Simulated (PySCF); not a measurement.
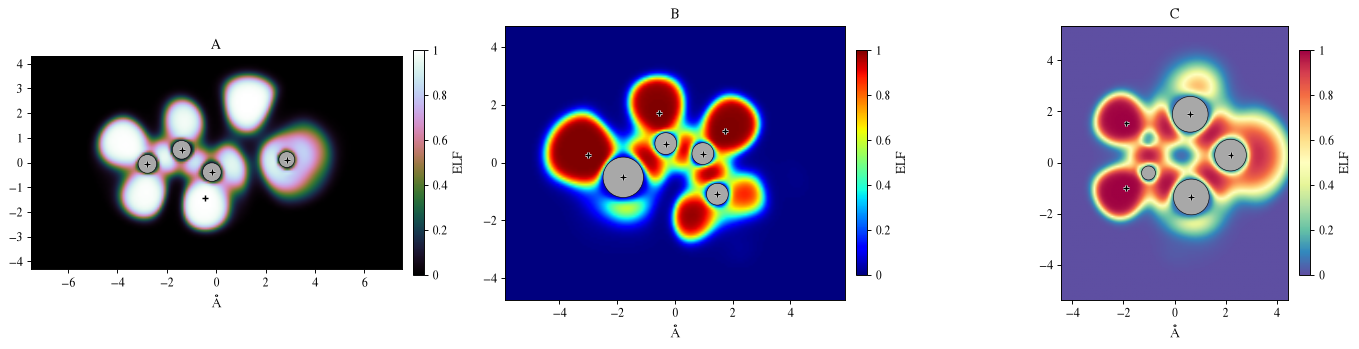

The ELF of 3 systems, each on a plane through atoms (crosses mark nuclei in the plane; grey discs cover the cores).

Method: PySCF, PBE0/pcSseg-1, SCF density, gas phase, non-relativistic.

System 1: C₅H₁₄SSi₂ (SMILES CCC/C=C\[SiH2]S[SiH3]), the plane of atoms C3, C4 and H16. Geometry: GFN2-xTB.

```yaml
atoms:
  - { symbol: C, position_ang: [-3.3556, 0.2473, 0.1683] }
  - { symbol: C, position_ang: [-2.1859, -0.6184, 0.6210] }
  - { symbol: C, position_ang: [-0.9069, 0.1929, 0.8755] }
  - { symbol: C, position_ang: [-0.4416, 0.8950, -0.3579] }
  - { symbol: C, position_ang: [0.4530, 0.4122, -1.2143] }
  - { symbol: Si, position_ang: [1.3694, -1.2214, -1.0695] }
  - { symbol: S, position_ang: [2.6867, -1.2270, 0.6516] }
  - { symbol: Si, position_ang: [3.9264, 0.4840, 0.3344] }
  - { symbol: H, position_ang: [-3.1497, 0.6968, -0.8002] }
  - { symbol: H, position_ang: [-3.5456, 1.0428, 0.8860] }
  - { symbol: H, position_ang: [-4.2577, -0.3539, 0.0786] }
  - { symbol: H, position_ang: [-2.4552, -1.1360, 1.5442] }
  - { symbol: H, position_ang: [-1.9778, -1.3742, -0.1391] }
  - { symbol: H, position_ang: [-0.1291, -0.4879, 1.2269] }
  - { symbol: H, position_ang: [-1.1055, 0.9274, 1.6597] }
  - { symbol: H, position_ang: [-0.9048, 1.8572, -0.5491] }
  - { symbol: H, position_ang: [0.6892, 1.0099, -2.0875] }
  - { symbol: H, position_ang: [0.5352, -2.3876, -0.8142] }
  - { symbol: H, position_ang: [2.2090, -1.3983, -2.2535] }
  - { symbol: H, position_ang: [4.5624, 0.3639, -0.9732] }
  - { symbol: H, position_ang: [4.8815, 0.4154, 1.4257] }
  - { symbol: H, position_ang: [3.0922, 1.6791, 0.3850] }
```

System 2: C₃H₁₂FPSi₃, the plane of atoms Si4, P5 and Si6. Geometry: GFN2-xTB.

| atom | x (Å) | y (Å) | z (Å) |
| --- | --- | --- | --- |
| F | -1.5008 | -0.8922 | -2.2617 |
| C | -0.5760 | -0.9041 | -1.2176 |
| C | -1.2946 | -1.3080 | 0.0572 |
| Si | -2.4508 | 0.1026 | 0.6497 |
| P | -1.3340 | 1.9899 | 0.1685 |
| Si | 0.1438 | 0.8928 | -1.1186 |
| C | 1.9241 | 0.9026 | -0.4415 |
| Si | 2.2805 | -0.1406 | 1.1088 |
| H | 0.1660 | -1.6556 | -1.5114 |
| H | -0.5419 | -1.5206 | 0.8180 |
| H | -1.8548 | -2.2284 | -0.1146 |
| H | -3.7045 | 0.1106 | -0.1039 |
| H | -2.7045 | -0.0429 | 2.0856 |
| H | -0.5525 | 1.9800 | 1.3092 |
| H | 0.0775 | 1.4346 | -2.4832 |
| H | 2.5945 | 0.5847 | -1.2390 |
| H | 2.1804 | 1.9400 | -0.2297 |
| H | 1.3717 | 0.2318 | 2.1968 |
| H | 2.1082 | -1.5622 | 0.7935 |
| H | 3.6626 | 0.0958 | 1.5310 |

System 3: C₆H₁₂AlN, the plane of atoms C7, C5 and H14. Geometry: GFN2-xTB.

```xyz
20

C    -4.0879   -0.6277   -0.0762
C    -2.9774    0.1411   -0.5272
N    -2.0938    0.7658   -0.9091
Al   -0.3350    1.6137   -0.5038
C     0.9197    0.1391   -0.9834
C     1.0053   -1.0108    0.0034
C     2.0120    0.0814    0.0726
C     3.4480   -0.1685   -0.3113
H    -4.4691   -0.1950    0.8490
H    -3.7689   -1.6531    0.1099
H    -4.8745   -0.6220   -0.8308
H    -0.4383    2.9231   -1.3307
H    -0.5668    1.7277    1.0519
H     1.2882   -0.1369   -1.9733
H     0.2663   -1.0621    0.7959
H     1.3236   -1.9812   -0.3549
H     1.9017    0.7667    0.9141
H     3.5053   -0.8623   -1.1481
H     4.0057   -0.5913    0.5251
H     3.9306    0.7631   -0.6052
```

> Which map belongs to which system?

Panel A is system 3, C₆H₁₂AlN: the plane holds N, C and H. Panel B is system 1, C₅H₁₄SSi₂: the plane holds C, Si and H. C–C (1.33 Å): the ELF peaks at about 0.90 between the atoms: a multiple bond. Panel C is system 2, C₃H₁₂FPSi₃: the plane holds Si, P and H.

Timing: 3 timed runs behind this (PBE0/pcSseg-1 NMR shielding; inputs of 20 to 22 atoms) took 80 s to 1.9 min of wall time each, on one thread of Arm Neoverse N1. The hosts were shared, so the times are rough.
